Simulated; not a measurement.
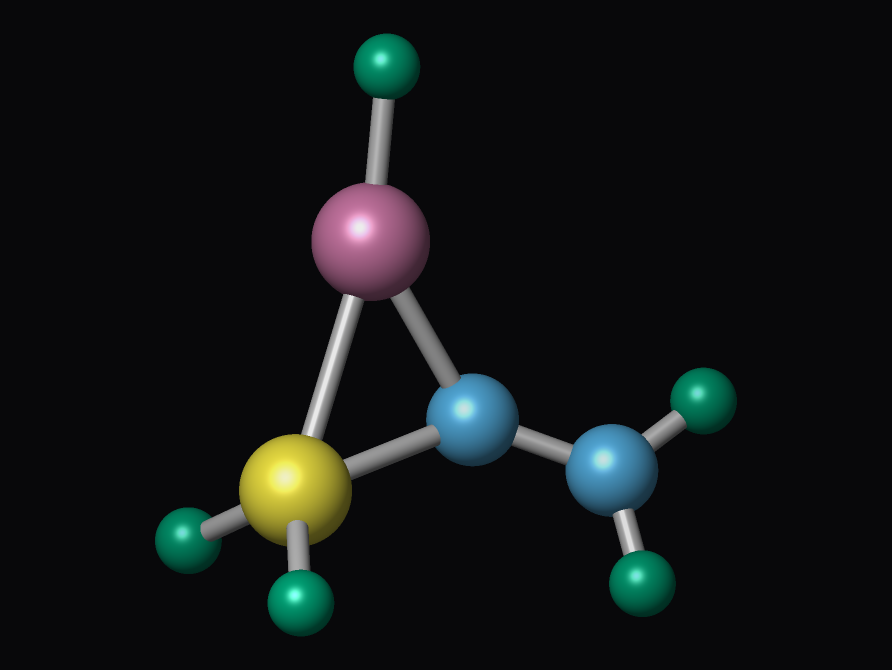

The picture shows a molecular structure as a ball-and-stick model. Colours: carbon blue, silicon yellow, aluminium pink, hydrogen teal.

Count the atoms of each element.

Answer. C2H5AlSi, 9 atoms: 2 carbon, 5 hydrogen, 1 aluminium and 1 silicon.

Count the bonded pairs by element.

Answer. 2 Si–H, 2 C–H, 1 C–C, 1 C–Si, 1 Al–H, 1 Al–Si, 1 C–Al. Sticks follow a distance rule.

Give the symmetry (Schoenflies symbol).

Answer. C1.

More results for the same structure follow; atom numbers are the same in all pictures, views and colours differ. The geometry was computed by an optimisation with PBE0-D4/def2-TZVP. No frequency run is at hand to confirm it as a minimum.

## Electronic properties

No frequency run is at hand to confirm it as a minimum. Method: RKS PBE0-D4/def2-TZVPP.

What is the HOMO energy (Kohn–Sham orbital)?

Answer. −6.31 eV.

Estimate the dispersion correction.

Answer. −16.3 kJ/mol.

Give the HOMO–LUMO gap at this level.

Answer. 4.16 eV.

## Charges

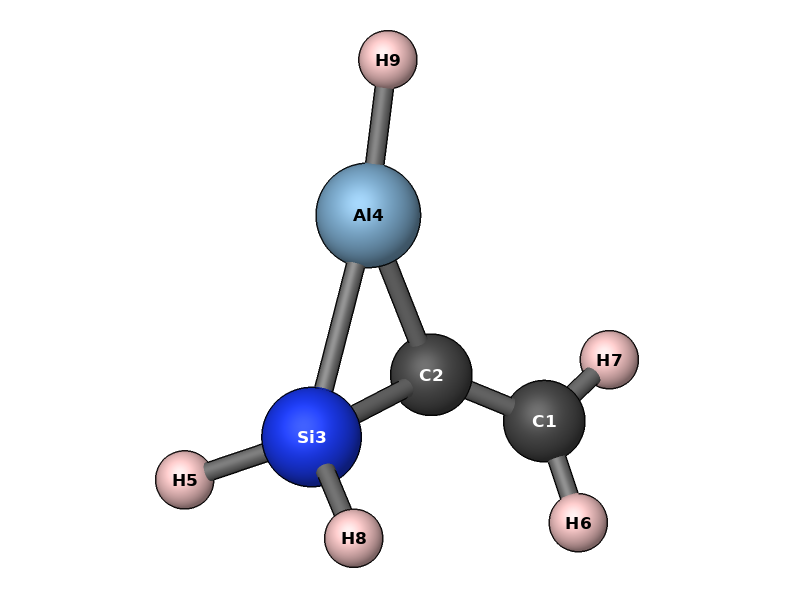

The questions are on Mulliken charges. No frequency run is at hand to confirm it as a minimum. Properties computed with RKS PBE0-D4/def2-TZVP.

Which atom carries the highest charge (most positive or least negative)?

Answer. Al4 (0.30 e).

And the lowest?

Answer. C1 (−0.24 e).

Give the Mulliken charges atom by atom.

```json
{"atom": "C1", "value (e)": "−0.24"}
{"atom": "C2", "value (e)": "−0.21"}
{"atom": "Si3", "value (e)": "−0.02"}
{"atom": "Al4", "value (e)": "0.30"}
{"atom": "H5", "value (e)": "−0.01"}
{"atom": "H6", "value (e)": "0.13"}
{"atom": "H7", "value (e)": "0.13"}
{"atom": "H8", "value (e)": "−0.02"}
{"atom": "H9", "value (e)": "−0.06"}
```

## Dipole moment

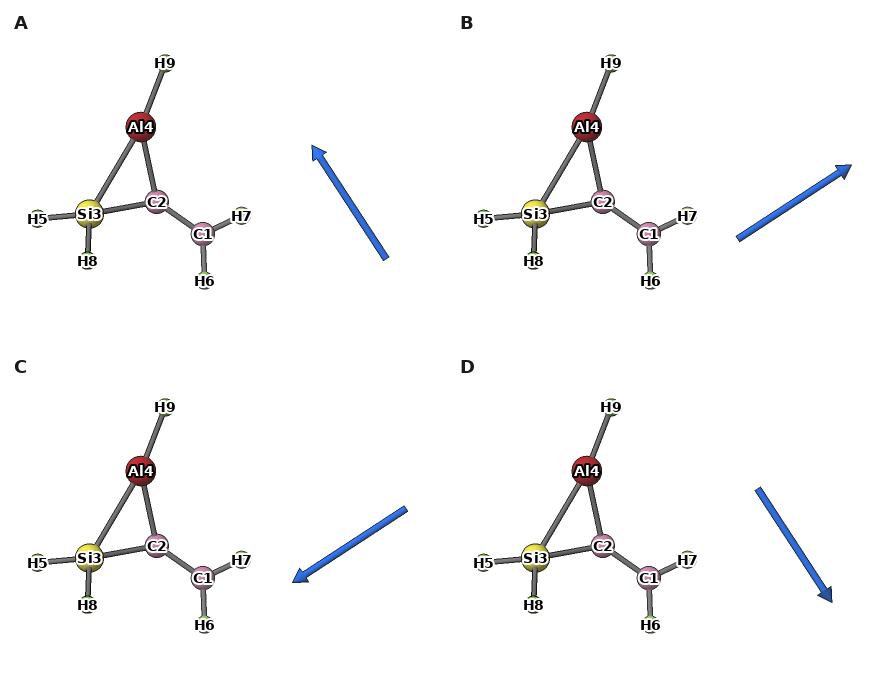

The same molecule four times, each with an arrow. No frequency run is at hand to confirm it as a minimum. Properties computed with RKS PBE0-D4/def2-TZVP.

Which arrow points along the dipole moment, from the negative to the positive end?

Answer. B. The dipole moment is 1.08 D; it points from the side of H5 to the side of H9 (the outermost atoms at the two ends).

Mulliken values depend strongly on the basis set and can even reverse the polarity of a bond.

Wall time of the runs with 9 atoms in the input: PBE0-D4/def2-TZVPP, 4.5 s; PBE0-D4/def2-TZVP, 2.2 min. They ran on 2 threads of Arm Neoverse V1. Launch command: `dft run in.yaml --threads 2 --pin off --events-out ev --progress --plain --max-ram 4352MiB`. The times give a sense of scale, and aren't a controlled comparison. The hosts were shared, and the program was a development build.
